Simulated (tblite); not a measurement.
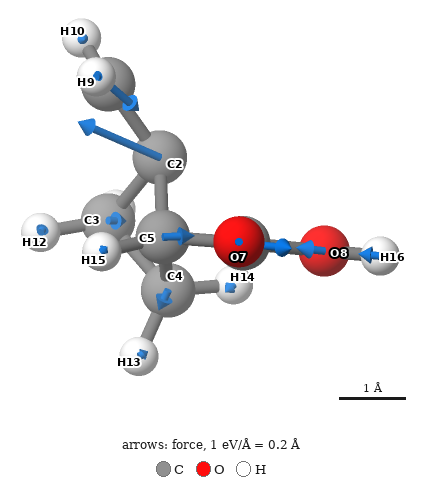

Starting geometry of C6H8O2 (charge +1, multiplicity 2) with the computed forces as blue arrows. A ball-and-stick model, seen from a free direction.

Level of theory: GFN2-xTB geometry optimisation, gas phase (tblite 0.8.0). 

### Is this structure relaxed? If not, where do the atoms go?

It isn't relaxed: the largest force vector, on a C atom, is 7.96 eV/Å. The final displacements follow the starting forces only in part (cosine between the two patterns 0.31). The atom that moves furthest after the best rigid fit is an O atom (1.33 Å). By element the largest moves are O 1.33 Å, H 0.77 Å, C 0.72 Å. Some distances before and after: C–C 1.476 → 1.338 Å, C–O 1.402 → 1.300 Å, C–O 1.284 → 1.190 Å, C–C 1.475 → 1.565 Å. Bond angles that change, for instance: C–C–C 114.4° → 136.1°, C–C–C 112.7° → 132.3°, C–C–H 115.9° → 103.5°. Among other motions, torsion angles change about C–C by about 60°. After 135 geometry steps the energy has fallen by 312.6 kJ/mol. The run took 0.62 s on 1 thread of Arm Neoverse V2, with other jobs on the host.
